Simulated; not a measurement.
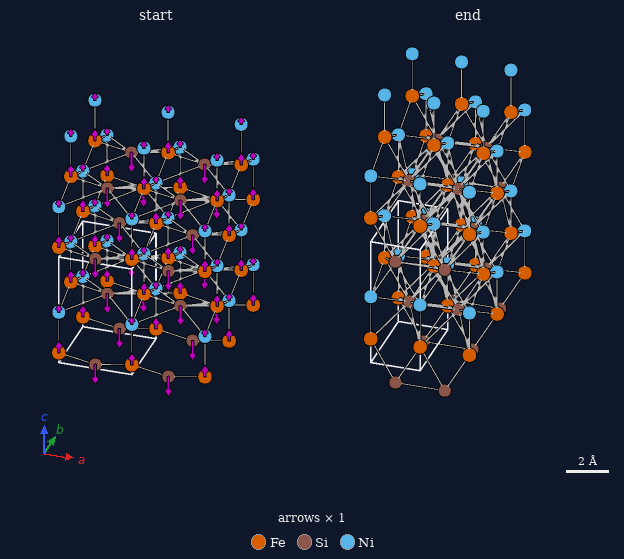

The structure of a crystal of FeSiNi (a generated structure, set up in Amm2) (coarse preliminary run) before (left) and after (right) a relaxation, at one scale. The purple arrows give the displacements (the part carried along by the change of the cell is left out), at their true length.

Style: ball-and-stick. Shown: the conventional cell (2 times the calculation's cell), repeated 2 × 2 × 2 with one cell outlined, from a free direction. Lengths and directions refer to the drawn axes.

These are results of an electronic-structure code, DFT PBE, scalar-relativistic, plane waves, PAW, not measurements.

Input
```yaml
crystal:
  lattice:
    - [3.68839827, 0.0, 0.0]
    - [0.0, 1.82789876, 2.9064733]
    - [0.0, -1.82789876, 2.9064733]
  atoms:
    - { symbol: Fe, position: [0.0, 0.09389442, 0.09389442], spin: 4.0 }
    - { symbol: Si, position: [0.5, 0.03836646, 0.03836646] }
    - { symbol: Ni, position: [0.0, 0.47638604, 0.47638604], spin: 2.0 }
basis:
  ecutwfc: 420
kpoints:
  mp_grid: { grid: [6, 6, 6] }
hamiltonian:
  xc: pbe
scf:
  occupations: { method: gaussian, width: 0.1 }
  lower_state_search: "off"
output:
  forces: true
  stress: true
  eigenvalues: true
  populations: true
magnetization:
  spin_polarized: true
relax:
  adjacent_minimum: "off"
  f_tol: 0.04
  max_steps: 70
  cell: { stress_tol: 0.4 }
```

Launched with:
```bash
dft run input.yaml --threads 4 --pin off --max-ram 8192MiB --backend cpu --events-out ev --progress --plain --runs-dir out
```

What changed between the two?

After 16 accepted moves (19 points after the start) the energy has fallen by 1718 meV per atom. Largest force component: 5.3 eV/Å at the start, 0.0026 eV/Å at the end. The pressure goes from 58.20 to 0.05 GPa. The line search rejected the trial step at point 13 of the run. At 2 points the geometry stayed and the basis and grid were re-selected for the new cell (energy shift of 14.6 meV per atom at most each time). The atom that moves furthest relative to the cell is Si2 (1.13 Å along −c). By element the largest moves are Si 1.13 Å, Fe 0.68 Å, Ni 0.45 Å. The drawn cell changes as follows: a 3.688 → 2.489 Å (−32.5 %), b 3.656 → 4.191 Å (+14.6 %), c 5.813 → 6.658 Å (+14.5 %); the volume changes by −11.4 %. Near-neighbour distances that change, for instance: Si2–Ni3 3.751 → 2.490 Å, Fe1–Fe1 3.688 → 2.489 Å, Si2–Si2 3.688 → 2.489 Å, Fe1–Si2 3.663 → 2.694 Å. Bond angles that change, for instance: Si2–Fe1–Si2 160.1° → 59.4°, Fe1–Si2–Fe1 160.1° → 59.4°, Fe1–Si2–Ni3 135.8° → 81.5°. The space group stays Amm2 (No. 38). The program noted that the starting moments weren't kept.

Run time: the PBE cell relaxation behind this (3 atoms in its input) needed 2.9 min of wall time on 4 threads of AMD EPYC (Zen 3), with a peak memory of 0.51 GiB. The host was shared, and the program was a development build.
